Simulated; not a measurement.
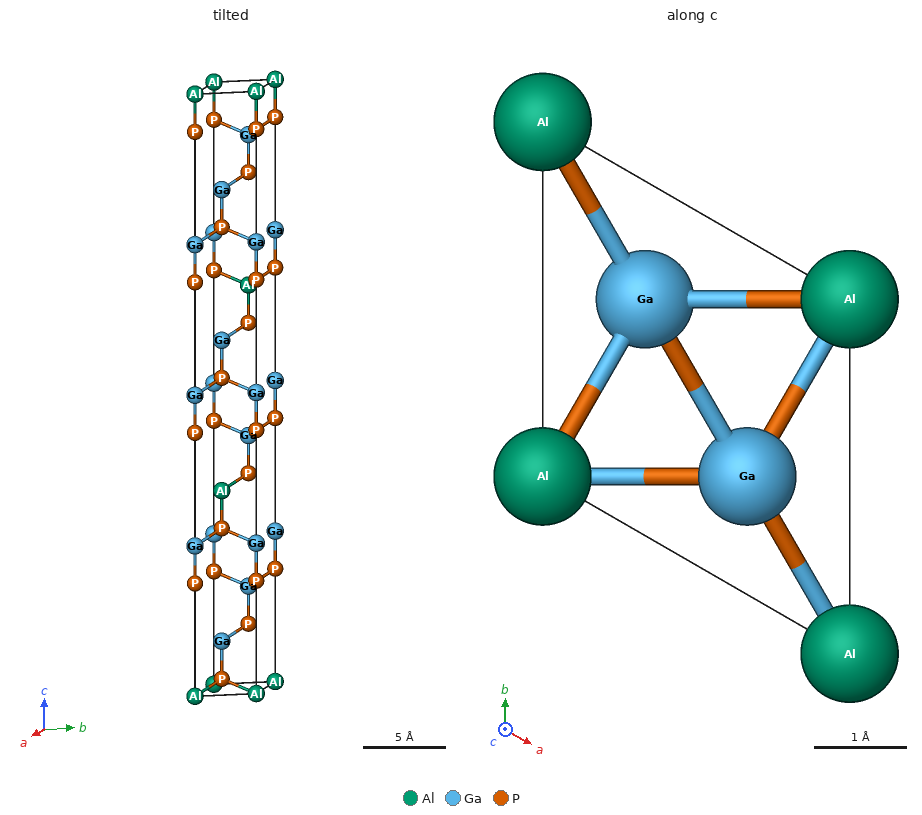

The crystal in a ball-and-stick representation, seen slightly off an axis and along the c axis. The frame is the conventional unit cell; atoms at its boundary are shown with their periodic copies.

AlGa$_{3}$P$_{4}$, space group R3m (No. 160), a = 3.860 Å, b = 3.860 Å, c = 37.815 Å, α = 90.00°, β = 90.00°, γ = 120.00°. Origin of the cell: a structure type filled with these elements by a generator (whether the compound takes this form wasn't checked). Earlier steps of the study, as a rule a relaxation of our own, may have changed the cell and positions, so they can lie some per cent off the listed ones. It went into a calculation with the program.

This one geometry was computed with an electronic-structure code (DFT, plane waves, PAW) at five levels of theory: PBE with spin-orbit coupling, PBE0, HSE06, PBE and r2SCAN. It was relaxed beforehand with r2SCAN.

**Which level gives the highest pressure at this volume, and what does that say about its equilibrium volume?**

Highest: PBE with spin-orbit coupling (2.2 GPa) and PBE (2.2 GPa), which points to the largest equilibrium volume. Lowest, with the smallest volume: PBE0 (0.5 GPa) and r2SCAN (0.0 GPa). Levels within 0.5 GPa of each other can't be told apart.

**How does the band gap change with the level of theory?**

PBE with spin-orbit coupling: a gap of 1.55 eV, indirect; PBE: a gap of 1.59 eV, indirect; r2SCAN: a gap of 1.85 eV, indirect; HSE06: a gap of 2.25 eV, indirect; PBE0: a gap of 2.91 eV, indirect.

**Collect the results in a table.**

| level | cutoff (eV) | k-mesh of the run's cell | gap (eV) | pressure (GPa) |
| --- | --- | --- | --- | --- |
| PBE with spin-orbit coupling | 420 | 8×8×8 | 1.55 | 2.2 |
| PBE0 | 420 | 4×4×4 | 2.91 | 0.5 |
| HSE06 | 420 | 4×4×4 | 2.25 | 0.7 |
| PBE | 420 | 8×8×8 | 1.59 | 2.2 |
| r2SCAN | 500 | 8×8×8 | 1.85 | 0.0 |

Gaps are taken on the k-mesh, the band path or extra points of each run.

Cost: 5 timed runs behind this (inputs of 8 atoms) took 5.5 to 94 s of wall time each (median 26 s), on 4 threads of AMD EPYC 9R45 (Zen 5). Of these: PBE band structure, 5.5 s; r2SCAN single point, 7.5 s; PBE0 single point, 91 s; HSE06 single point, 94 s. Launch command: `dft run input.yaml --threads 4 --pin off --max-ram 6451MiB --backend cpu --events-out ev --progress --plain --runs-dir out`. The times give a sense of scale, and aren't a controlled comparison. The hosts were shared, so the times are rough. The program was a development build.
